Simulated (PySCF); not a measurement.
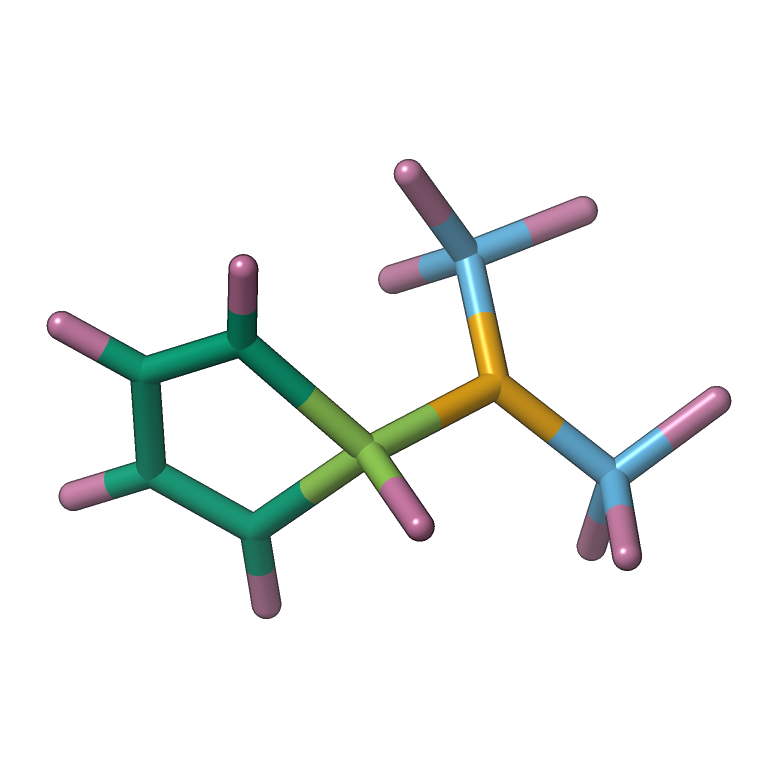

The picture shows a molecular structure as a stick model. Colours: silicon blue, nitrogen orange, germanium green, carbon teal, hydrogen pink.

Computed geometry: GFN2-xTB optimisation. No frequency run is at hand to confirm it as a minimum.

Question: Count the atoms of each element.

Answer: C4H11GeNSi2, 19 atoms: 4 carbon, 11 hydrogen, 1 germanium, 1 nitrogen and 2 silicon.

Question: What is the point group of this geometry?

Answer: C1.

Question: Give a SMILES string for it.

Answer: [SiH3][N]([SiH3])[GeH]1[CH]=CC=[CH]1

The parts below concern this one geometry. Atoms keep their numbers from picture to picture.

Charges

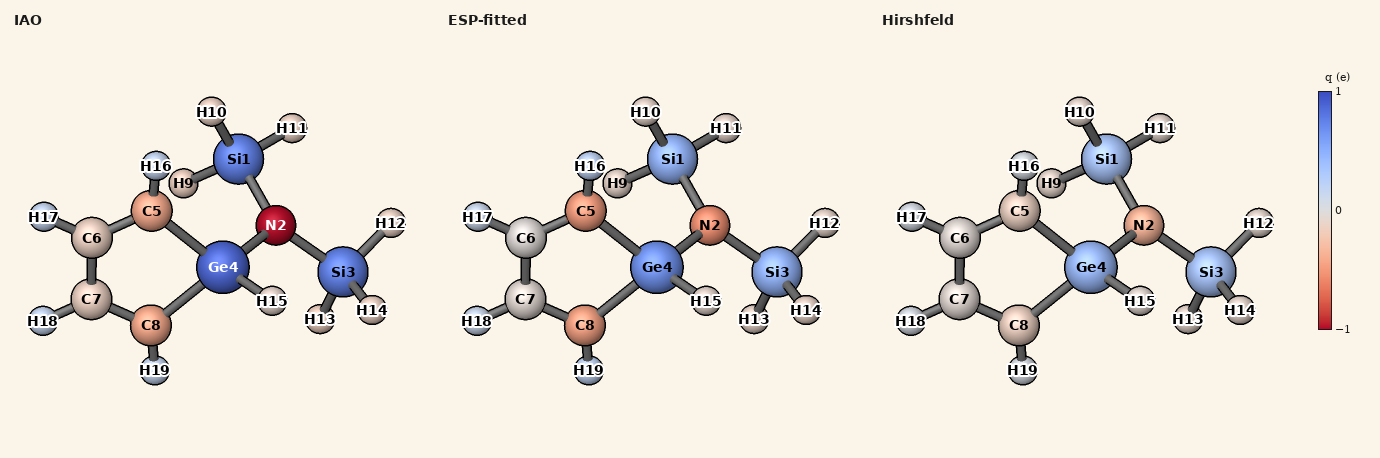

Atomic charges of one calculation by 3 schemes, on one colour scale. No frequency run is at hand to confirm it as a minimum. Method: PBE0/pcSseg-1 (PySCF 2.14.0).

Question: Which scheme gives the most polar picture (largest mean size of the charges)?

Answer: The IAO charges are the largest in size here, and the Hirshfeld charges the smallest.

Question: On which atom do the schemes disagree most?

Answer: On N2 (from −0.98 to −0.35 e).

List the charges (e), one line for each set of equivalent atoms.

```json
{"atom": "Si1", "IAO": "0.74", "ESP-fitted": "0.44", "Hirshfeld": "0.33"}
{"atom": "N2", "IAO": "−0.98", "ESP-fitted": "−0.53", "Hirshfeld": "−0.35"}
{"atom": "Si3", "IAO": "0.74", "ESP-fitted": "0.44", "Hirshfeld": "0.33"}
{"atom": "Ge4", "IAO": "0.85", "ESP-fitted": "0.64", "Hirshfeld": "0.41"}
{"atom": "C5", "IAO": "−0.40", "ESP-fitted": "−0.47", "Hirshfeld": "−0.14"}
{"atom": "C6", "IAO": "−0.13", "ESP-fitted": "−0.02", "Hirshfeld": "−0.04"}
{"atom": "C7", "IAO": "−0.14", "ESP-fitted": "−0.05", "Hirshfeld": "−0.05"}
{"atom": "C8", "IAO": "−0.41", "ESP-fitted": "−0.45", "Hirshfeld": "−0.14"}
{"atom": "H9", "IAO": "−0.14", "ESP-fitted": "−0.09", "Hirshfeld": "−0.09"}
{"atom": "H10", "IAO": "−0.13", "ESP-fitted": "−0.09", "Hirshfeld": "−0.08"}
{"atom": "H11", "IAO": "−0.13", "ESP-fitted": "−0.09", "Hirshfeld": "−0.08"}
{"atom": "H12", "IAO": "−0.12", "ESP-fitted": "−0.09", "Hirshfeld": "−0.08"}
{"atom": "H13", "IAO": "−0.15", "ESP-fitted": "−0.10", "Hirshfeld": "−0.09"}
{"atom": "H14", "IAO": "−0.13", "ESP-fitted": "−0.10", "Hirshfeld": "−0.08"}
{"atom": "H15", "IAO": "−0.08", "ESP-fitted": "−0.08", "Hirshfeld": "−0.06"}
{"atom": "H16", "IAO": "0.16", "ESP-fitted": "0.20", "Hirshfeld": "0.04"}
{"atom": "H17", "IAO": "0.15", "ESP-fitted": "0.12", "Hirshfeld": "0.05"}
{"atom": "H18", "IAO": "0.15", "ESP-fitted": "0.12", "Hirshfeld": "0.05"}
{"atom": "H19", "IAO": "0.16", "ESP-fitted": "0.19", "Hirshfeld": "0.04"}
```

Bond orders

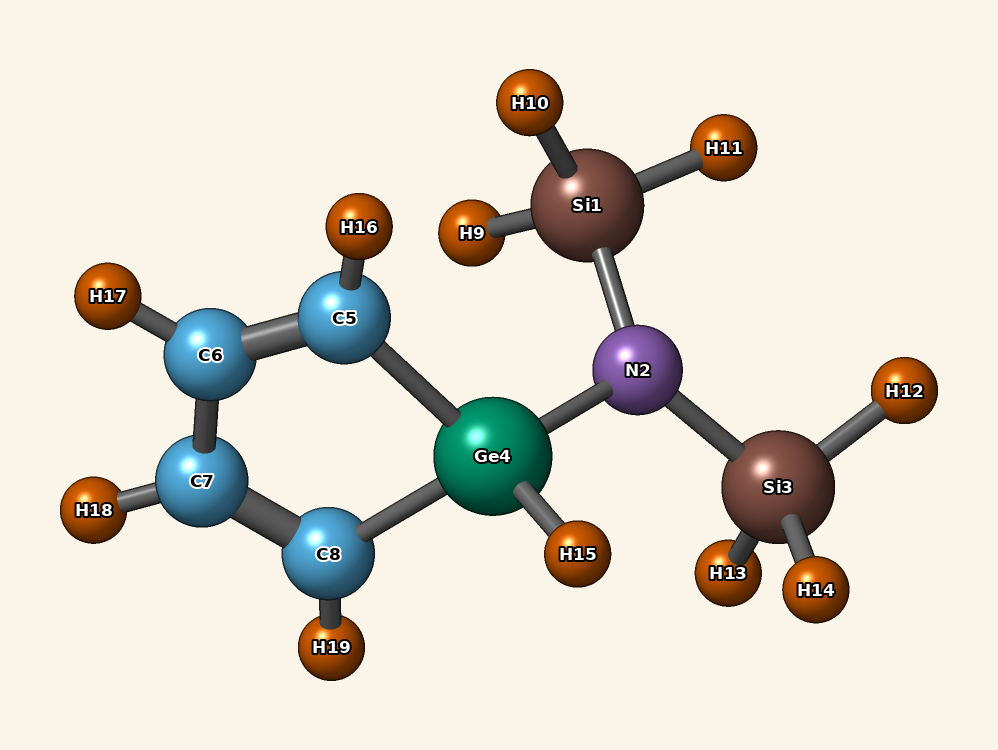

The thickness of each stick grows with its Mayer bond order. No frequency run is at hand to confirm it as a minimum. Computed with PBE0/pcSseg-1 (PySCF 2.14.0).

List the Mayer bond orders of Si1–N2, N2–Si3, N2–Ge4, Ge4–C5, Ge4–C8, C5–C6, C6–C7, C7–C8 (bonds between heavy atoms, one of each equivalent set).

```json
{"bond": "Si1–N2", "Mayer order": "0.91", "length (Å)": "1.739"}
{"bond": "N2–Si3", "Mayer order": "0.92", "length (Å)": "1.739"}
{"bond": "N2–Ge4", "Mayer order": "0.77", "length (Å)": "1.849"}
{"bond": "Ge4–C5", "Mayer order": "0.91", "length (Å)": "1.961"}
{"bond": "Ge4–C8", "Mayer order": "0.85", "length (Å)": "1.965"}
{"bond": "C5–C6", "Mayer order": "1.78", "length (Å)": "1.335"}
{"bond": "C6–C7", "Mayer order": "1.07", "length (Å)": "1.462"}
{"bond": "C7–C8", "Mayer order": "1.79", "length (Å)": "1.336"}
```

Quadrupole coupling

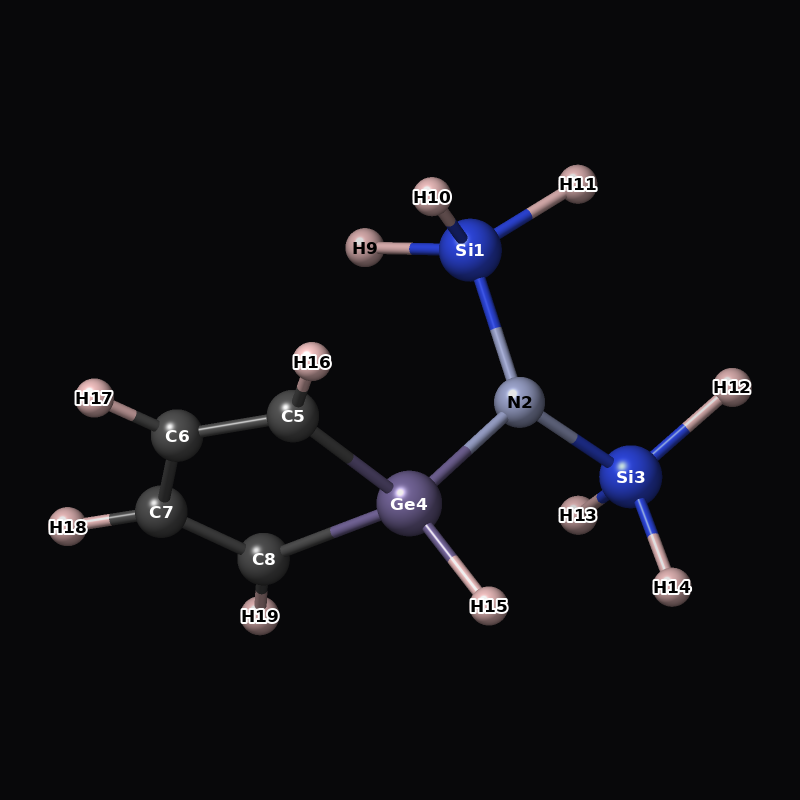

No frequency run is at hand to confirm it as a minimum. Electric field gradients from the ground-state density, PBE0/pcSseg-1 (PySCF 2.14.0), non-relativistic apart from any core potentials.

Give the largest field-gradient component, the quadrupole coupling constant and the asymmetry for 14N at N2 (Q = 20.44 mb), 73Ge at Ge4 (Q = −196 mb).

| atom | V_zz (a.u.) | e²qQ/h (MHz) | η |
| --- | --- | --- | --- |
| N2 | −0.634 | −3.04 | 0.31 |
| Ge4 | −0.919 | 42.3 | 0.58 |

The geometry is semi-empirical. Around Ge, Si such bond lengths and angles can be off by a tenth of an ångström or more and by several degrees, and values that hang on the shape move with them.

Run time: the PBE0/pcSseg-1 NMR shielding run behind this (19 atoms in its input) needed 52 s (wall time) on one thread (processor not recorded).
